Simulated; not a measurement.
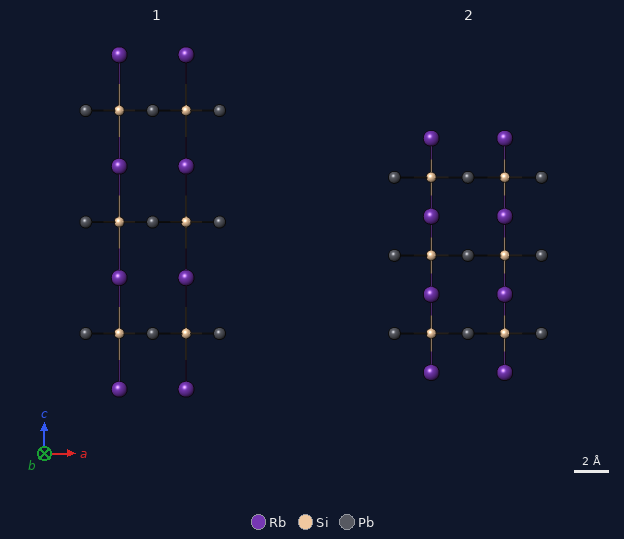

Two geometries of solid RbSiPb (a generated structure, set up in P4/mmm) (coarse preliminary run), drawn at one scale. One is the start of a relaxation, the other its converged end. A ball-and-stick model of the cell of the calculation, repeated 1 × 1 × 2 with one cell outlined, seen along the b axis.

Level of theory: DFT PBE, scalar-relativistic, plane waves, PAW. (plane-wave cutoff 420 eV; k-point mesh 4 × 4 × 4; occupations gaussian; smearing width 0.1 eV; no spin polarisation; cell and atoms relaxed; force threshold 0.04 eV/Å; at most 70 steps)

**Which one is relaxed?**

Structure 1 is the relaxed one. After 10 accepted moves (12 points after the start) the energy has fallen by 3.362 eV per cell of the calculation. All forces vanish by symmetry, so only the cell relaxes. Pressure: 10.01 GPa at the start and −0.03 GPa at the end. The SCF was repeated twice at an unchanged geometry on a basis and grid sized afresh for the cell, which shifted the energy by 0.112 eV per cell of the calculation at most. The atoms keep their places relative to the cell (all moves are under 0.005 Å). The volume changes by +18.1 %, with a = b 4.440 → 4.039 Å (−9.0 %), c 4.714 → 6.730 Å (+42.8 %). Some distances before and after: Rb–Si 2.357 → 3.365 Å, Pb–Si 3.139 → 2.856 Å. The space group stays P4/mmm (No. 123). The run took 27 s on 1 thread of AMD EPYC 7R13 Processor (Zen 3), with other jobs on the host, peak memory 0.43 GiB.
